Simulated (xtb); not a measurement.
Geometry relaxation of C2H3ClO2Si (part 1 of 2)

C2H3ClO2Si, computed with GFN1-xTB, GBSA solvent ch2cl2 (xtb 6.7.1).

The geometry was optimised with GFN2-xTB.

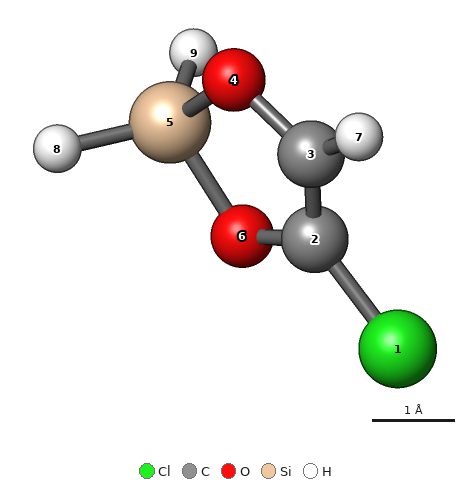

The starting structure (ball-and-stick view, seen at a tilt; atoms are numbered from 1 in the order of the input). Bond lengths as drawn: C–C 1.33 Å, C–Cl 1.69 Å, C–H 1.07 Å, C–O 1.36 to 1.37 Å, H–Si 1.45 Å and O–Si 1.66 Å.

### Input file (geo.gen)
```
9 C
 Cl C O Si H
   1  1      2.79368100      0.49195700      0.37556300
   2  2      1.15140600      0.20690400      0.06989100
   3  2      0.52484600      0.20477900     -1.10238000
   4  3     -0.81204200     -0.06467700     -0.98418000
   5  4     -1.19734100     -0.29865100      0.60872800
   6  3      0.35938300     -0.05353800      1.13975900
   7  5      0.91273700      0.37810800     -2.08519500
   8  5     -2.05562100      0.76374200      1.10272000
   9  5     -1.58864900     -1.67502300      0.85789200
```

### File input.inp
```
$scc
   broydamp=0.8
$thermo
   temp=500.0
$end
```

Run as:
```bash
xtb geo.gen --bhess lax --gfn 1 --gbsa ch2cl2 --input input.inp > run.log 2> xtb.err
```

### What the program printed
```
* xtb version 6.7.1
   ID    Z sym.   atoms
    1   17 Cl     1
    2    6 C      2, 3
    3    8 O      4, 6
    4   14 Si     5
    5    1 H      7-9

           -------------------------------------------------
          |                Calculation Setup                |
           -------------------------------------------------

          program call               : xtb geo.gen --bhess lax --gfn 1 --gbsa ch2cl2 --input input.inp
          coordinate file            : geo.gen
          omp threads                :                     1

molecular fragmentation (1/2 indicates fragments):
111111212
# atoms in fragment 1/2:     7     2
 fragment masses (1/2) :      120.57        2.02
CMA distance (Bohr)    :   2.765
constraining FC (au)   :  0.0500

           -------------------------------------------------
          |                 G F N 1 - x T B                 |
           -------------------------------------------------

      * Hamiltonian:
        H0-scaling (s, p, d)           1.850000    2.250000    2.000000
        zeta-weighting                 0.000000
      * Dispersion:
        s8                             2.400000
        a1                             0.630000
        a2                             5.000000
        s9                             0.000000
      * Repulsion:
        kExp                           1.500000
        rExp                           1.000000
      * Coulomb:
        alpha                          2.000000
        third order                    atomic
        anisotropic                    false
      * Halogen bond correction:
        rad-scale                      1.300000
        damping                        0.440000

      * Solvation model:               GBSA
        Solvent                        ch2cl2
        Parameter file                 internal GFN1-xTB/GBSA
        Dielectric constant                7.0000E+00
        Reference state                gsolv [1 M gas/solution]
        Free energy shift                  3.5459E-03 Eh       2.2251E+00 kcal/mol
        Temperature                        2.9815E+02 K
        Density                            1.3300E+00 kg/L
        Solvent mass                       8.4930E+01 g/mol
        Interaction kernel             Still
        Born radius scaling (c1)           1.4929E+00
        Born radii integrator          GBOBC
        Born offset                        6.4057E-02 a0       1.2105E-01 AA
        H-bond correction              false
        Ion screening                  false
        Surface tension                    1.0000E-05 Eh       1.5569E+01 dyn/cm
        Grid points                               230 per atom

          ...................................................
          :                      SETUP                      :
          :.................................................:
          :  # basis functions                  42          :
          :  # atomic orbitals                  40          :
          :  # shells                           20          :
          :  # electrons                        34          :
          :  # halogen bonds                     2          :
          :  max. iterations                   250          :
          :  Hamiltonian                  GFN1-xTB          :
          :  restarted?                      false          :
          :  GBSA solvation                   true          :
          :  PC potential                    false          :
          :  electronic temp.          300.0000000     K    :
          :  accuracy                    1.0000000          :
          :  -> integral cutoff          0.2500000E+02      :
          :  -> integral neglect         0.1000000E-07      :
          :  -> SCF convergence          0.1000000E-05 Eh   :
          :  -> wf. convergence          0.2000000E-04 e    :
          :  Broyden damping             0.8000000          :
          :  net charge                          0          :
          :  unpaired electrons                  0          :
          ...................................................

 iter      E             dE          RMSdq      gap      omega  full diag
   1    -21.5461149 -0.215461E+02  0.833E+00    4.74       0.0  T
   2    -21.4745781  0.715369E-01  0.382E+00    4.07       1.0  T
   3    -21.3827331  0.918450E-01  0.435E+00    5.06       1.0  T
   4    -21.5933288 -0.210596E+00  0.103E+00    4.53       1.0  T
   5    -21.6016980 -0.836918E-02  0.375E-01    4.49       1.0  T
   6    -21.6027260 -0.102805E-02  0.155E-01    4.46       1.0  T
   7    -21.6030335 -0.307436E-03  0.360E-02    4.45       1.0  T
   8    -21.6030436 -0.101696E-04  0.947E-03    4.45       3.5  T
   9    -21.6030445 -0.899347E-06  0.439E-03    4.45       7.6  T
  10    -21.6030448 -0.229657E-06  0.776E-04    4.45      42.9  T
  11    -21.6030448 -0.656313E-08  0.163E-04    4.45     204.4  T
  12    -21.6030448 -0.370957E-09  0.374E-06    4.45    8906.8  T

   *** convergence criteria satisfied after 12 iterations ***

         #    Occupation            Energy/Eh            Energy/eV
      -------------------------------------------------------------
         1        2.0000           -0.9233093             -25.1245
       ...           ...                  ...                  ...
        11        2.0000           -0.5494334             -14.9508
        12        2.0000           -0.5187883             -14.1169
        13        2.0000           -0.4944187             -13.4538
        14        2.0000           -0.4939798             -13.4419
        15        2.0000           -0.4693295             -12.7711
        16        2.0000           -0.4669774             -12.7071
        17        2.0000           -0.3982303             -10.8364 (HOMO)
        18                         -0.2347751              -6.3886 (LUMO)
        19                         -0.2093978              -5.6980
        20                         -0.1744102              -4.7459
        21                         -0.1650542              -4.4914
        22                         -0.1007627              -2.7419
       ...                                ...                  ...
        40                          1.3636446              37.1067
      -------------------------------------------------------------
                  HL-Gap            0.1634552 Eh            4.4478 eV
             Fermi-level           -0.3165027 Eh           -8.6125 eV

 SCC (total)                   0 d,  0 h,  0 min,  0.009 sec
 SCC setup                      ...        0 min,  0.000 sec (  2.248%)
 Dispersion                     ...        0 min,  0.000 sec (  0.262%)
 classical contributions        ...        0 min,  0.000 sec (  0.117%)
 integral evaluation            ...        0 min,  0.002 sec ( 23.320%)
 iterations                     ...        0 min,  0.003 sec ( 37.588%)
 molecular gradient             ...        0 min,  0.003 sec ( 35.207%)
 printout                       ...        0 min,  0.000 sec (  1.061%)

         :::::::::::::::::::::::::::::::::::::::::::::::::::::
         ::                     SUMMARY                     ::
         :::::::::::::::::::::::::::::::::::::::::::::::::::::
         :: total energy             -21.459446567474 Eh    ::
         :: w/o Gsasa/hb/shift       -21.456296613712 Eh    ::
         :: gradient norm              0.045742377531 Eh/a0 ::
         :: HOMO-LUMO gap              4.447843486651 eV    ::
         ::.................................................::
         :: SCC energy               -21.603044765519 Eh    ::
         :: -> electrostatic           0.067924479586 Eh    ::
         :: -> Gsolv                  -0.006397975415 Eh    ::
         ::    -> Gelec               -0.003248021652 Eh    ::
         ::    -> Gsasa               -0.006695830392 Eh    ::
         ::    -> Ghb                  0.000000000000 Eh    ::
         ::    -> Gshift               0.003545876630 Eh    ::
         :: repulsion energy           0.147102865472 Eh    ::
         :: dispersion energy         -0.003504667427 Eh    ::
         :: halogen bond corr.         0.000000000000 Eh    ::
         :: add. restraining           0.000000000000 Eh    ::
         :: total charge              -0.000000000000 e     ::
         :::::::::::::::::::::::::::::::::::::::::::::::::::::

metadynamics with 1 initial structures loaded
           -------------------------------------------------
          |           Optimal kpush determination           |
           -------------------------------------------------
      -----------------------------------------------------------
     |                   =====================                   |
     |                        A N C O P T                        |
     |                   =====================                   |
     |               Approximate Normal Coordinate               |
     |                Rational Function Optimizer                |
      -----------------------------------------------------------
target rmsd / Å         0.100000
unbiased initial rmsd   0.038681

iter. min.        max.        rmsd       kpush
final kpush: -0.000000
           -------------------------------------------------
          |            Biased Numerical Hessian             |
           -------------------------------------------------
kpush                :  -0.00000
alpha                :   1.00000
step length          :   0.00500
SCC accuracy         :   0.30000
Hessian scale factor :   1.00000
frozen atoms in %    :   0.00000    0
RMS gradient         :   0.00098
estimated CPU  time      0.01 min

writing file <hessian>, containing the non-mass-weighted Hessian matrix in atomic units (Eₕ/Bohr²).

writing file <hessian_sph>.

 projected vibrational frequencies (cm⁻¹)
eigval :       -0.00    -0.00    -0.00    -0.00     0.00     0.00
eigval :      149.60   262.29   275.10   407.87   491.29   511.90
eigval :      536.95   597.25   681.47   691.91   708.13   797.75
eigval :      882.18   891.58  1032.77  1122.66  1182.41  1649.31
eigval :     2273.09  2300.06  3175.39
           -------------------------------------------------
          |                Property Printout                |
           -------------------------------------------------

    * Orbital Energies and Occupations

         #    Occupation            Energy/Eh            Energy/eV
      -------------------------------------------------------------
         1        2.0000           -0.9239540             -25.1421
       ...           ...                  ...                  ...
         5        2.0000           -0.6512287             -17.7208
         6        2.0000           -0.6475954             -17.6220
         7        2.0000           -0.6039525             -16.4344
         8        2.0000           -0.5978672             -16.2688
         9        2.0000           -0.5588176             -15.2062
        10        2.0000           -0.5530091             -15.0481
        11        2.0000           -0.5498160             -14.9613
        12        2.0000           -0.5144490             -13.9989
        13        2.0000           -0.4989235             -13.5764
        14        2.0000           -0.4944458             -13.4546
        15        2.0000           -0.4707221             -12.8090
        16        2.0000           -0.4666315             -12.6977
        17        2.0000           -0.4036029             -10.9826 (HOMO)
        18                         -0.2408341              -6.5534 (LUMO)
        19                         -0.2149125              -5.8481
        20                         -0.1787244              -4.8633
        21                         -0.1606966              -4.3728
        22                         -0.1025436              -2.7904
        23                         -0.0737078              -2.0057
        24                         -0.0604761              -1.6456
        25                         -0.0519972              -1.4149
        26                         -0.0517364              -1.4078
        27                         -0.0463431              -1.2611
        28                         -0.0189892              -0.5167
       ...                                ...                  ...
        40                          1.4716121              40.0446
      -------------------------------------------------------------
                  HL-Gap            0.1627689 Eh            4.4292 eV
             Fermi-level           -0.3222185 Eh           -8.7680 eV

  Mulliken/CM5 charges         n(s)   n(p)   n(d)
     1     -0.10241 -0.09942   1.940  5.165 -0.004
     2      0.28970  0.31957   1.018  2.692  0.000
     3      0.14598  0.12878   1.005  2.849  0.000
     4     -0.42151 -0.46416   1.655  4.767  0.000
     5      0.51118  0.32034   1.124  1.522  0.843
     6     -0.42601 -0.46337   1.656  4.770  0.000
     7      0.05191  0.11513   0.948  0.000  0.000
     8     -0.02442  0.07158   1.024  0.000  0.000
     9     -0.02444  0.07155   1.024  0.000  0.000

Wiberg/Mayer (AO) data.
largest (>0.10) Wiberg bond orders for each atom

 ---------------------------------------------------------------------------
     #   Z sym  total        # sym  WBO       # sym  WBO       # sym  WBO
 ---------------------------------------------------------------------------
     1  17      1.146 --     2      1.004
     2   6      3.865 --     3      1.788     1      1.004     6      0.973
     3   6      3.884 --     2      1.788     7      0.969     4      0.944
     4   8      2.305 --     5      1.232     3      0.944
     5  14      4.390 --     4      1.232     6      1.185     8      0.940
                             9      0.940
     6   8      2.291 --     5      1.185     2      0.973
     7   1      1.005 --     3      0.969
     8   1      0.996 --     5      0.940
     9   1      0.996 --     5      0.940
```

Time and hardware: the xtb run behind this (9 atoms in its input) took 0.47 s on one thread of Arm Neoverse V1. The host was shared with other jobs, which can slow a run.
